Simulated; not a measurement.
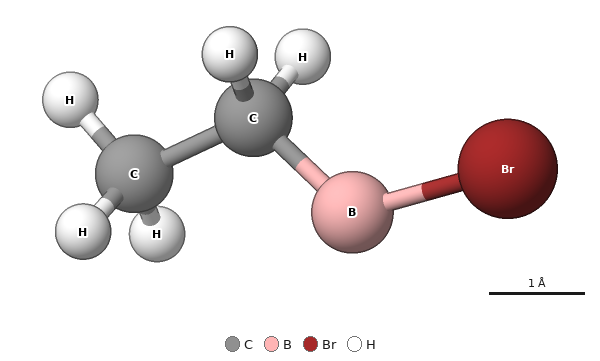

Fig. 1: The structure as given in the input (ball-and-stick view, seen at a tilt).

**Run report: C₂H₅BBr, single-point calculation**

The run: single-point calculation of C₂H₅BBr, multiplicity 4. Method and program: BLYP/cc-pVDZ, UKS.

The geometry is that of the parent species in another charge or spin state. The geometry comes from this level: PBE0-D4/def2-TZVP.

Input:
```yaml
crystal:
  periodic: [false, false, false]
  atoms:
    - {symbol: C, position_ang: [-0.333800, 1.062300, 0.382300]}
    - {symbol: C, position_ang: [0.360600, -0.190200, -0.140300]}
    - {symbol: B, position_ang: [-0.509000, -1.460800, -0.282800]}
    - {symbol: Br, position_ang: [0.093400, -3.142500, -0.902300]}
    - {symbol: H, position_ang: [-1.157700, 1.356700, -0.270700]}
    - {symbol: H, position_ang: [-0.750900, 0.894600, 1.377200]}
    - {symbol: H, position_ang: [0.360300, 1.903300, 0.446800]}
    - {symbol: H, position_ang: [0.812400, -0.006600, -1.126800]}
    - {symbol: H, position_ang: [1.213300, -0.463000, 0.499600]}
basis:
  gaussian: {orbitals: cc-pVDZ}
accuracy: high
hamiltonian: {xc: {name: BLYP}}
output: {orbitals: {seedname: orbitals}}
magnetization: {spin_polarized: true, initial_magnetization: 3}
```

Run as:
```bash
dft run molecule.yaml --threads 1 --pin off --max-ram 2610MiB --events-out events.jsonl --progress --plain --runs-dir runs
```

What the program printed:
```
Functional definition: BLYP
  name "BLYP"
  parameter beta = 0.0042
  parameter a = 0.04918
  parameter b = 0.132
  parameter c = 0.2533
  parameter d = 0.349
  exchange = b88_x(beta = beta)
  correlation = lyp_c(a = a, b = b, c = c, d = d)
2179 factors; integrals over basis functions are off by at most 8.6e-9 eV
mean field evaluation 1: about -72854.3966 eV, gradient 5.1e1 eV
mean field evaluation 2: about -72782.9207 eV, gradient 1.1e2 eV
mean field evaluation 4: about -72869.5795 eV, gradient 9.1e0 eV
mean field evaluation 8: about -72870.1075 eV, gradient 2.3e-1 eV
mean field evaluation 16: about -72870.1078 eV, gradient 7.7e-5 eV
mean field evaluation 32: about -72867.1045 eV, gradient 1.1e1 eV
mean field evaluation 64: about -72869.9307 eV, gradient 1.5e0 eV
mean field -72870.10778200 eV, -2677.9270678553 hartree, gradient 4.1e-8 eV, S^2 3.752609; 6 other end points of the search recorded, 0 dependent functions left out
reference -72870.10783871 eV, -2677.9270699395 hartree; 30, 27 occupied and 64, 67 virtual orbitals, 2179 factors
Total energy: -72870.10783871 eV, -2677.9270699395 hartree
```

Results in brief:

| quantity | value |
| --- | --- |
| outcome | converged |
| total energy | −2677.927070 hartree |
| basis functions | 94 |
| ⟨S²⟩ | 3.753 |
| SCF solution under orbital rotations | stable |
| HOMO (either spin) | −2.00 eV |
| LUMO (either spin) | −7.40 eV |
| hardware | 1 thread of Arm Neoverse N1, 24 GiB of memory available, shared host |
| wall time | 47 s |
| peak memory | 0.33 GiB |
